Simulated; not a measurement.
# Geometry relaxation, with input and output: C2H4ClI (charge +1)

System: C2H4ClI, charge +1, multiplicity 2.
Method: HF/STO-3G, UHF.

The geometry was optimised with HF/STO-3G. Figures and captions count atoms from 1; the log counts them from 0 in places.

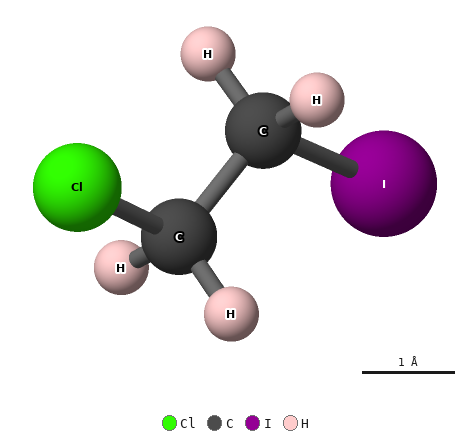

**Figure 1.** The input geometry (ball-and-stick view, seen at a tilt). Bond lengths as drawn: C–C 1.54 Å, C–Cl 1.82 Å, C–H 1.09 Å and C–I 2.12 Å.

Input:
```yaml
crystal:
  periodic: [false, false, false]
  atoms:
    - {symbol: Cl, position_ang: [2.047225, -0.822501, -0.340738]}
    - {symbol: C, position_ang: [0.703117, 0.337899, 0.048326]}
    - {symbol: C, position_ang: [-0.661306, -0.370513, -0.059500]}
    - {symbol: I, position_ang: [-2.265146, 0.945948, 0.386576]}
    - {symbol: H, position_ang: [0.883021, 0.708783, 1.057951]}
    - {symbol: H, position_ang: [0.781223, 1.165891, -0.657076]}
    - {symbol: H, position_ang: [-0.693664, -1.209081, 0.631390]}
    - {symbol: H, position_ang: [-0.794470, -0.756427, -1.066928]}
basis:
  gaussian:
    orbitals: STO-3G
total_charge: 1
magnetization:
  spin_polarized: true
  initial_magnetization: 1
hamiltonian:
  xc: hf
relax: {}
```

Run on 1 thread of Arm Neoverse V2, 24 GiB of memory available, shared host.

Command:
```bash
dft run run.yaml --threads 1 --pin off --max-ram 2610MiB --events-out events.jsonl --progress --plain --runs-dir runs
```

What the program printed:
```
The last accepted step is kept in runs//last_step.txt (removed where the run ends without a failure and the disk answers)
Functional definition: HF
  name "HF"
  exchange = exact_x
  correlation = 0
634 factors; integrals over basis functions are off by at most 1.4e-5 eV
mean field evaluation 1: about -200876.5023 eV, gradient 1.3e1 eV
mean field evaluation 2: about -200876.6209 eV, gradient 1.3e1 eV
mean field evaluation 4: about -200878.4343 eV, gradient 1.3e0 eV
mean field evaluation 8: about -200878.4680 eV, gradient 1.1e-2 eV
mean field evaluation 16: about -200878.4568 eV, gradient 9.2e-2 eV
mean field evaluation 32: about -200878.4307 eV, gradient 6.5e-1 eV
mean field evaluation 64: about -200878.4476 eV, gradient 4.6e-2 eV
mean field -200878.46801531 eV, -7382.1475392468 hartree, gradient 9.5e-6 eV, S^2 0.755279; 4 other end points of the search recorded, 0 dependent functions left out
the calculation of the forces begins
reference -200878.46801531 eV, -7382.1475392468 hartree; 43, 42 occupied and 7, 8 virtual orbitals, 634 factors
relax step   1: F+E_penalty+E_count = -200878.46801531 eV  Δ(F+E_penalty+E_count) = +0.000e0 eV  max|allowed force component| = 1.793e0 eV/Å  Δτ_max = 0.0000 Å  (173 SCF iters, accepted)
these checks for a lower state are left out or cut short: starts, cluster_reference, orbital_swaps, neighbouring_geometries, increment
634 factors; integrals over basis functions are off by at most 1.1e-5 eV
mean field evaluation 96: about -200878.5639 eV, gradient 7.9e-5 eV
mean field -200878.56386993 eV, -7382.1510618390 hartree, gradient 5.1e-6 eV, S^2 0.758146; 0 other end points of the search recorded, 0 dependent functions left out
the calculation of the forces begins
reference -200878.56386993 eV, -7382.1510618390 hartree; 43, 42 occupied and 7, 8 virtual orbitals, 634 factors
relax step   2: F+E_penalty+E_count = -200878.56386993 eV  Δ(F+E_penalty+E_count) = -9.585e-2 eV  max|allowed force component| = 3.334e-1 eV/Å  Δτ_max = 0.1295 Å  (44 SCF iters, accepted)
these checks for a lower state are left out or cut short: starts, cluster_reference, orbital_swaps, neighbouring_geometries, increment
634 factors; integrals over basis functions are off by at most 1.1e-5 eV
mean field -200878.57759390 eV, -7382.1515661854 hartree, gradient 4.8e-6 eV, S^2 0.757909; 0 other end points of the search recorded, 0 dependent functions left out
the calculation of the forces begins
reference -200878.57759390 eV, -7382.1515661854 hartree; 43, 42 occupied and 7, 8 virtual orbitals, 634 factors
relax step   3: F+E_penalty+E_count = -200878.57759390 eV  Δ(F+E_penalty+E_count) = -1.372e-2 eV  max|allowed force component| = 1.424e-1 eV/Å  Δτ_max = 0.0641 Å  (35 SCF iters, accepted)
these checks for a lower state are left out or cut short: starts, cluster_reference, orbital_swaps, neighbouring_geometries, increment
634 factors; integrals over basis functions are off by at most 1.1e-5 eV
mean field -200878.57983851 eV, -7382.1516486733 hartree, gradient 4.9e-6 eV, S^2 0.757659; 0 other end points of the search recorded, 0 dependent functions left out
the calculation of the forces begins
reference -200878.57983851 eV, -7382.1516486733 hartree; 43, 42 occupied and 7, 8 virtual orbitals, 634 factors
relax step   4: F+E_penalty+E_count = -200878.57983851 eV  Δ(F+E_penalty+E_count) = -2.245e-3 eV  max|allowed force component| = 7.782e-2 eV/Å  Δτ_max = 0.0113 Å  (38 SCF iters, accepted)
these checks for a lower state are left out or cut short: starts, cluster_reference, orbital_swaps, neighbouring_geometries, increment
634 factors; integrals over basis functions are off by at most 1.1e-5 eV
mean field evaluation 128: about -200878.5798 eV, gradient 4.8e-6 eV
mean field -200878.57981873 eV, -7382.1516479464 hartree, gradient 4.7e-6 eV, S^2 0.757744; 0 other end points of the search recorded, 0 dependent functions left out
the calculation of the forces begins
reference -200878.57981873 eV, -7382.1516479464 hartree; 43, 42 occupied and 7, 8 virtual orbitals, 634 factors
relax step   5: F+E_penalty+E_count = -200878.57981873 eV  Δ(F+E_penalty+E_count) = +1.978e-5 eV  max|allowed force component| = 1.034e-1 eV/Å  Δτ_max = 0.0041 Å  (38 SCF iters, rejected (line search))
these checks for a lower state are left out or cut short: starts, cluster_reference, orbital_swaps, neighbouring_geometries, increment
634 factors; integrals over basis functions are off by at most 1.1e-5 eV
mean field -200878.58006429 eV, -7382.1516569709 hartree, gradient 4.8e-6 eV, S^2 0.757727; 0 other end points of the search recorded, 0 dependent functions left out
the calculation of the forces begins
reference -200878.58006429 eV, -7382.1516569709 hartree; 43, 42 occupied and 7, 8 virtual orbitals, 634 factors
relax step   6: F+E_penalty+E_count = -200878.58006429 eV  Δ(F+E_penalty+E_count) = -2.258e-4 eV  max|allowed force component| = 2.546e-2 eV/Å  Δτ_max = 0.0021 Å  (38 SCF iters, accepted)
these checks for a lower state are left out or cut short: starts, cluster_reference, orbital_swaps, neighbouring_geometries, increment
634 factors; integrals over basis functions are off by at most 1.1e-5 eV
mean field -200878.58008133 eV, -7382.1516575968 hartree, gradient 4.8e-6 eV, S^2 0.757744; 0 other end points of the search recorded, 0 dependent functions left out
the calculation of the forces begins
reference -200878.58008133 eV, -7382.1516575968 hartree; 43, 42 occupied and 7, 8 virtual orbitals, 634 factors
relax step   7: F+E_penalty+E_count = -200878.58008133 eV  Δ(F+E_penalty+E_count) = -1.703e-5 eV  max|allowed force component| = 2.646e-3 eV/Å  Δτ_max = 0.0009 Å  (39 SCF iters, accepted)
634 factors; integrals over basis functions are off by at most 1.1e-5 eV
mean field evaluation 160: about -200876.6679 eV, gradient 1.3e1 eV
mean field evaluation 192: about -200878.5473 eV, gradient 1.7e-2 eV
mean field evaluation 224: about -200878.5501 eV, gradient 3.9e-2 eV
```

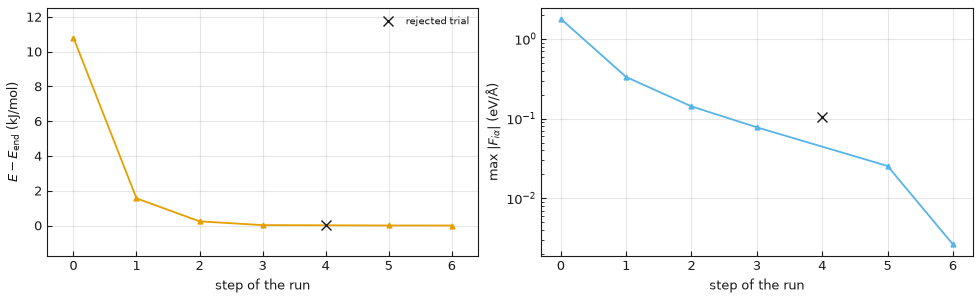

**Figure 2.** Progress of the relaxation, step by step (the first geometry is step 0 here and step 1 in the log).

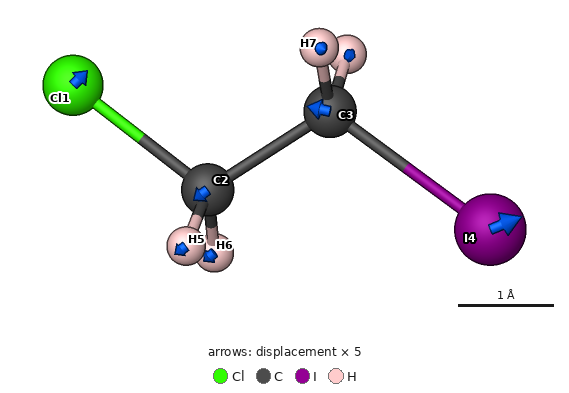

**Figure 3.** The starting structure with the displacements as blue arrows, magnified 5 times (ball-and-stick view, seen at a tilt). The two geometries are laid on each other by the best rigid fit. The energy falls by 10.8 kJ/mol in 6 geometry steps. The largest force component goes from 1.8 to 0.0026 eV/Å. The line search rejected the trial step at point 4 (counted from 0) and went back. The largest move after the best rigid fit is that of I4, 0.075 Å. Largest moves by element: I 0.075 Å, C 0.053 Å, Cl 0.045 Å, H 0.031 Å. Among the contacts that change: C3–I4 2.122 → 2.212 Å, Cl1–C2 1.818 → 1.802 Å. Among the angles that change: I4–C3–H7 108.8° → 104.0°, Cl1–C2–C3 110.3° → 106.2°, C2–C3–H7 109.7° → 112.9°. (Atoms are counted from 1 in the order of the input.)

```
mean field -200878.58008133 eV, -7382.1516575968 hartree, gradient 4.8e-6 eV, S^2 0.757744; 5 other end points of the search recorded, 0 dependent functions left out
the calculation of the forces begins
reference -200878.58008133 eV, -7382.1516575968 hartree; 43, 42 occupied and 7, 8 virtual orbitals, 634 factors
Total energy: -200878.58008133 eV, -7382.1516575968 hartree
Atom 0 at     2.012681    -0.851270    -0.346355 Å, force     0.002335    -0.000091    -0.000163 eV/Å
Atom 1 at     0.736723     0.358009     0.051691 Å, force     0.000916    -0.001997    -0.000587 eV/Å
Atom 2 at    -0.611126    -0.384943    -0.066325 Å, force    -0.002646     0.001611     0.000586 eV/Å
Atom 3 at    -2.336662     0.923109     0.384734 Å, force    -0.001263     0.000923     0.000321 eV/Å
Atom 4 at     0.909519     0.723738     1.065364 Å, force    -0.000464     0.000027     0.000159 eV/Å
Atom 5 at     0.807168     1.183326    -0.658969 Å, force    -0.000478     0.000089    -0.000072 eV/Å
Atom 6 at    -0.707868    -1.206266     0.648924 Å, force     0.000798    -0.000270    -0.000166 eV/Å
Atom 7 at    -0.810435    -0.745704    -1.079063 Å, force     0.000803    -0.000293    -0.000079 eV/Å
Dipole moment:    -0.725232     0.228259     0.103885 e Å
```

Trajectory as extended XYZ (Å, eV, eV/Å), 7 frames, from step=1 to step=7:
```
8
Properties=species:S:1:pos:R:3:forces:R:3 step=1 energy=-200878.46801
Cl    2.0472   -0.8225   -0.3407   -0.6141   0.1708   0.0820
C     0.7031    0.3379    0.0483    0.7944   0.1879   0.0029
C    -0.6613   -0.3705   -0.0595    1.7927  -0.8691  -0.3380
I    -2.2651    0.9459    0.3866   -1.0295   0.5503   0.2078
H     0.8830    0.7088    1.0580   -0.0365   0.0163   0.0381
H     0.7812    1.1659   -0.6571   -0.0400   0.0319  -0.0207
H    -0.6937   -1.2091    0.6314   -0.4188  -0.1102   0.2620
H    -0.7945   -0.7564   -1.0669   -0.4482   0.0221  -0.2341
8
Properties=species:S:1:pos:R:3:forces:R:3 step=2 energy=-200878.56387
Cl    2.0234   -0.8611   -0.3496   -0.1362   0.0701   0.0268
C     0.7542    0.3607    0.0514   -0.1342  -0.0626  -0.0087
C    -0.6048   -0.3710   -0.0630   -0.3334  -0.2592  -0.0493
I    -2.3802    0.8873    0.3778    0.1692   0.1332   0.0255
H     0.9349    0.7258    1.0637   -0.0223  -0.0090   0.0243
H     0.8326    1.1850   -0.6594   -0.0251   0.0036  -0.0229
H    -0.7288   -1.1932    0.6519    0.2361   0.0838  -0.0799
H    -0.8312   -0.7335   -1.0729    0.2458   0.0400   0.0843
8
Properties=species:S:1:pos:R:3:forces:R:3 step=3 energy=-200878.57759
Cl    2.0047   -0.8539   -0.3466   -0.0028   0.0472   0.0127
C     0.7336    0.3630    0.0532    0.0374  -0.1424  -0.0402
C    -0.6122   -0.3859   -0.0665    0.0298  -0.0063  -0.0034
I    -2.3365    0.9332    0.3874    0.0636  -0.1184  -0.0353
H     0.9094    0.7267    1.0671   -0.0179   0.0057  -0.0001
H     0.8070    1.1867   -0.6589   -0.0176   0.0044   0.0049
H    -0.7019   -1.2144    0.6432   -0.0454   0.1008   0.0465
H    -0.8041   -0.7554   -1.0789   -0.0473   0.1092   0.0150
8
Properties=species:S:1:pos:R:3:forces:R:3 step=4 energy=-200878.57984
Cl    2.0117   -0.8523   -0.3466   -0.0285   0.0358   0.0112
C     0.7363    0.3600    0.0522    0.0344  -0.0778  -0.0228
C    -0.6118   -0.3838   -0.0660    0.0124  -0.0551  -0.0154
I    -2.3361    0.9223    0.3845   -0.0272   0.0158   0.0058
H     0.9110    0.7248    1.0659   -0.0102   0.0030   0.0011
H     0.8086    1.1846   -0.6591   -0.0101   0.0028   0.0017
H    -0.7087   -1.2078    0.6471    0.0143   0.0390   0.0046
H    -0.8111   -0.7479   -1.0782    0.0149   0.0365   0.0138
8
Properties=species:S:1:pos:R:3:forces:R:3 step=5 energy=-200878.57982 accepted=F
Cl    2.0130   -0.8485   -0.3456    0.0637  -0.0811  -0.0254
C     0.7368    0.3562    0.0512   -0.0302   0.1034   0.0294
C    -0.6115   -0.3841   -0.0661   -0.0148  -0.0173  -0.0037
I    -2.3375    0.9233    0.3848    0.0122  -0.0023  -0.0013
H     0.9098    0.7220    1.0647   -0.0058   0.0091   0.0023
H     0.8075    1.1815   -0.6593   -0.0058   0.0088   0.0032
H    -0.7077   -1.2054    0.6485   -0.0085  -0.0154   0.0169
H    -0.8102   -0.7452   -1.0782   -0.0107  -0.0052  -0.0213
8
Properties=species:S:1:pos:R:3:forces:R:3 step=6 energy=-200878.58006
Cl    2.0130   -0.8516   -0.3465   -0.0109   0.0088   0.0030
C     0.7368    0.3581    0.0517    0.0065  -0.0020  -0.0009
C    -0.6115   -0.3842   -0.0661    0.0048  -0.0255  -0.0071
I    -2.3374    0.9229    0.3847    0.0006   0.0017   0.0004
H     0.9099    0.7238    1.0654   -0.0007  -0.0013  -0.0022
H     0.8076    1.1834   -0.6590   -0.0004  -0.0023   0.0013
H    -0.7079   -1.2064    0.6484    0.0001   0.0101   0.0036
H    -0.8104   -0.7461   -1.0786    0.0000   0.0105   0.0019
8
Properties=species:S:1:pos:R:3:forces:R:3 step=7 energy=-200878.58008
Cl    2.0127   -0.8513   -0.3464    0.0023  -0.0001  -0.0002
C     0.7367    0.3580    0.0517    0.0009  -0.0020  -0.0006
C    -0.6111   -0.3849   -0.0663   -0.0026   0.0016   0.0006
I    -2.3367    0.9231    0.3847   -0.0013   0.0009   0.0003
H     0.9095    0.7237    1.0654   -0.0005   0.0000   0.0002
H     0.8072    1.1833   -0.6590   -0.0005   0.0001  -0.0001
H    -0.7079   -1.2063    0.6489    0.0008  -0.0003  -0.0002
H    -0.8104   -0.7457   -1.0791    0.0008  -0.0003  -0.0001
```

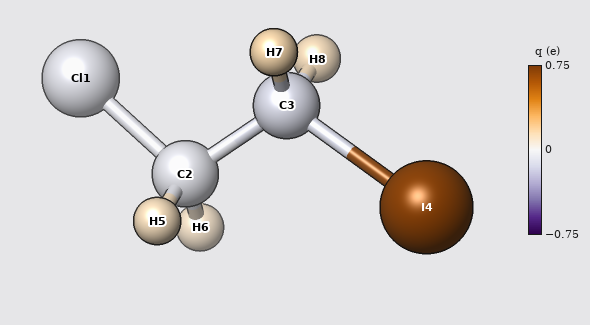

**Figure 4.** Mulliken charges, as the colour of each atom (ball-and-stick view, seen at a tilt; atoms are numbered from 1 in the order of the input). By element: Cl −0.08, C −0.13 to −0.07, I +0.71 and H +0.13 to +0.15 e.

Results in brief:

| quantity | value |
| --- | --- |
| outcome | converged |
| total energy | −7382.151658 hartree |
| basis functions | 50 |
| largest force | 0.003 eV/Å |
| ⟨S²⟩ | 0.758 |
| SCF solution under orbital rotations | stable |
| wall time | 21 s |
| peak memory | 0.18 GiB |
